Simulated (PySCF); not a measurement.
## Electronic structure of C6H9NSi in real space

```xyz
17

N     0.0435   -2.8725   -0.6697
C    -0.1002   -1.7479   -0.4329
C    -0.2633   -0.3323   -0.1217
C     0.9675    0.3088    0.4960
Si    2.4621    0.4345   -0.6665
C    -1.6183    0.1525    0.3147
C    -2.4079   -0.2302   -0.8909
C    -1.1209    0.5107   -1.0243
H     1.2678   -0.2507    1.3972
H     0.7068    1.3276    0.8276
H     2.1111    1.2870   -1.8435
H     2.8761   -0.9161   -1.1447
H     3.5942    1.0711    0.0720
H    -1.8653    0.7506    1.1906
H    -3.3178    0.3503   -1.0744
H    -2.4679   -1.2841   -1.1958
H    -0.8732    1.4659   -1.4853
```

Geometry: PBE0-D3(BJ)/def2-SVP.

Theory: PySCF, CAM-B3LYP/def2-SVPD, SCF density, gas phase.

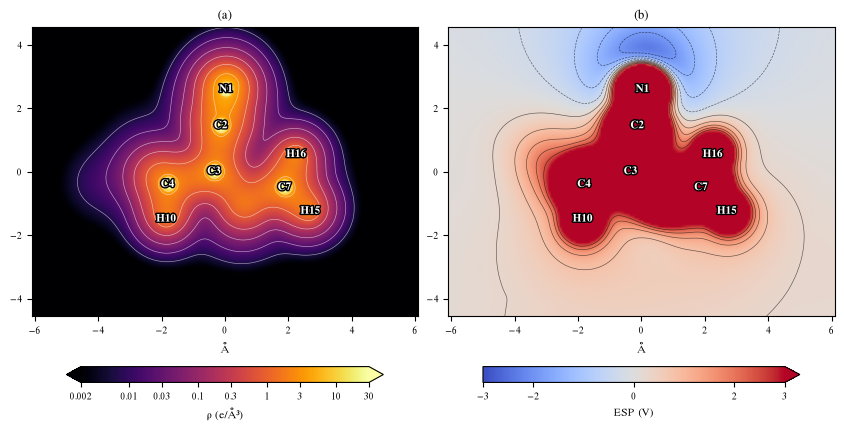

Figure 1. (a) electron density; (b) electrostatic potential on the plane of atoms H15, C7 and H16.

Q: What do the fields say about this system?

A: The plane passes through N, C and H nuclei. C–N (1.16 Å): ρ is about 3.5 e/Å³ halfway. C–C (1.46 Å): the density is about 1.8 e/Å³ at the midpoint. C–H (1.10 Å): ρ at the midpoint is about 1.9 e/Å³. C–C (1.52 Å): ρ at the midpoint is about 1.7 e/Å³. In this plane, outside the dense part of the molecule, the potential is most negative (−2.3 V) near N1.

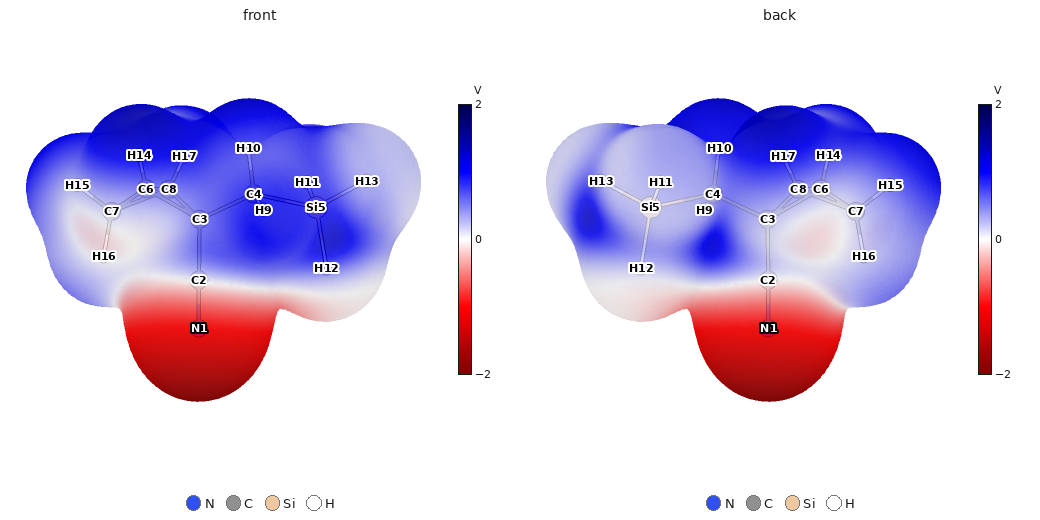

Figure 2. The electrostatic potential painted on the density surface at 0.002 e/bohr³, seen from the front and from behind; the colour scale runs from red (negative) to blue (positive).

Q: Where is the surface potential most negative and most positive?

A: The most negative region (about −1.9 V, or −44 kcal/mol for a unit charge) lies over N1, the most positive (about +1.4 V, or +32 kcal/mol for a unit charge) over Si5, H14 and H17. N1 is a likely acceptor of a hydrogen bond.

Time and hardware: the TDDFT CAM-B3LYP/def2-SVPD run behind this (17 atoms in its input) needed 3.3 min on one thread of Arm Neoverse V1, with a peak memory of 1.3 GiB. The host was shared with other jobs, which can slow a run.
